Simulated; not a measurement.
**CHNSi2: density, localisation and related maps**

```csv
atom,x (Å),y (Å),z (Å)
C,-0.1633,0.0323,0.9075
N,0.7516,0.2897,-0.5334
Si,1.6835,-0.0884,0.9039
Si,-0.6088,-0.8079,-0.6803
H,-0.6991,0.9115,1.2834
```

Geometry: PBE0-D3(BJ)/pcseg-1.

These are results of isolated molecule in a Gaussian basis; Kohn-Sham density functional theory, functional PBE0, not measurements.

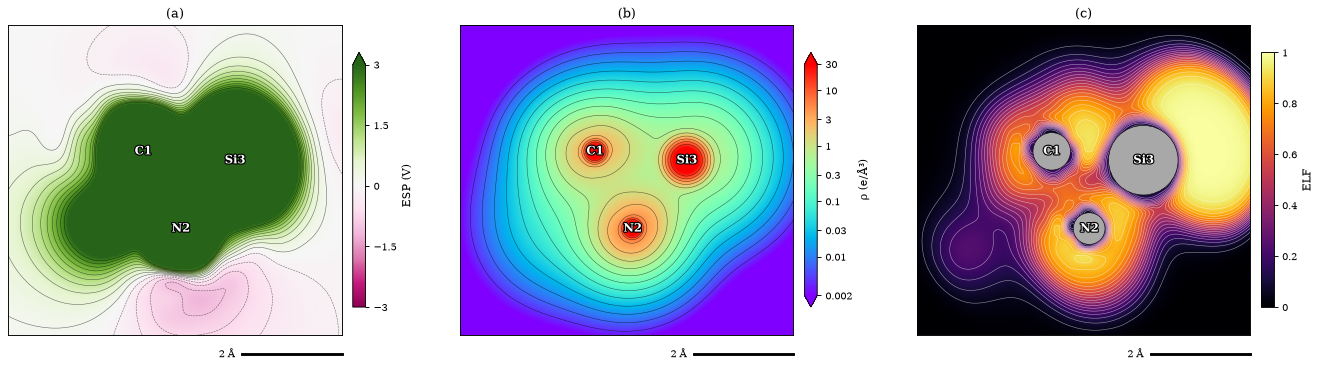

Figure 1. (a) electrostatic potential; (b) electron density; (c) ELF on the plane of atoms C1, Si3 and N2. Grey discs cover the atomic cores in the ELF map.

Interpret the plot.

Answer. Atoms in the plane: C, N and Si.
Si–N (1.75 Å): ρ is about 1 e/Å³ halfway; the ELF peaks at about 0.85 between the atoms (a shared but strongly polarised pair).
C–Si (1.85 Å): ρ is about 0.87 e/Å³ halfway; the ELF peaks at about 0.90 between the atoms: a covalent bond.
The ELF also peaks beside N2 and Si3, away from the bonds: lone-pair regions.
In this plane, outside the dense part of the molecule, the potential is most negative (−1.2 V) near N2.

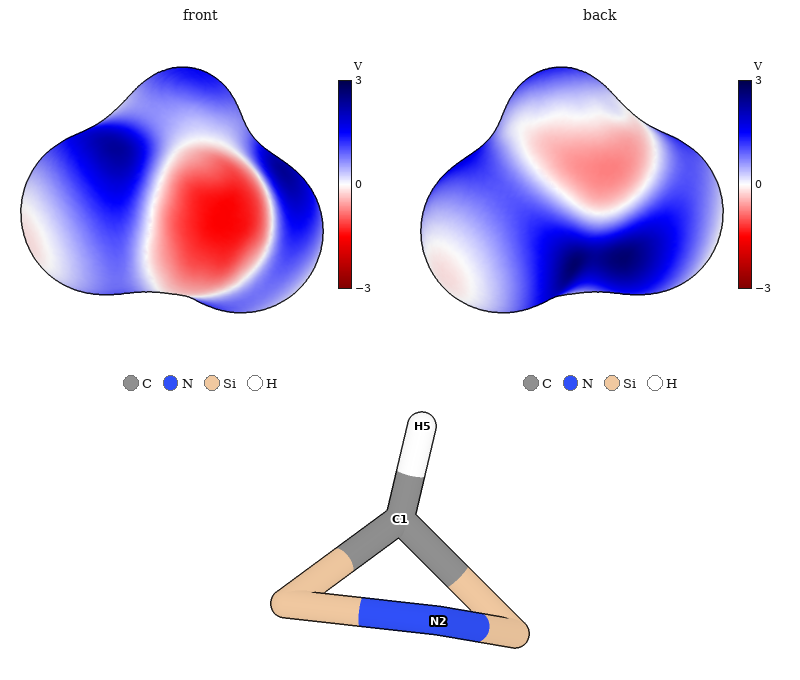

Figure 2. The molecular electrostatic potential painted on the density surface at 0.004 e/bohr³, seen from the front and from behind; the colour scale runs from red (negative) to blue (positive). The bare structure is drawn below in the same view.

Where is the surface potential most negative and most positive?

Answer. The most negative region (about −1.5 V) lies over N2, the most positive (about +2.6 V) over Si3 and Si4. N2 is a likely acceptor of a hydrogen bond.

What dipole moment does the calculation give?

Answer. Its dipole moment is 0.79 D.

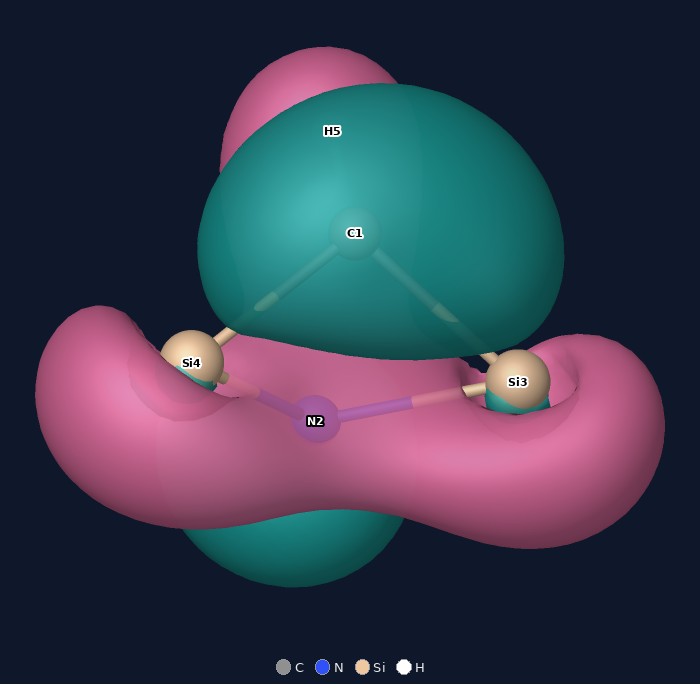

Figure 3. One frontier orbital at ±0.08 Å⁻³ᐟ² (teal and pink are the two phases), seen at an oblique angle.

Which orbital is it: HOMO or LUMO?

Answer. The HOMO, at −7.04 eV. Its weight (Hirshfeld) is mainly on N2 (about 35 %), C1 (about 35 %), Si3 (about 15 %) and Si4 (about 15 %).

Timing: the run behind this (5 atoms in its input) took 3.6 s (wall time) on one thread of Intel Xeon 6975P-C (Granite Rapids). The command was `dft run input.yaml --threads 1 --pin off --max-ram 2610MiB --events-out events.jsonl --progress --plain --runs-dir runs`. The host was shared with other jobs. The program was a development build.
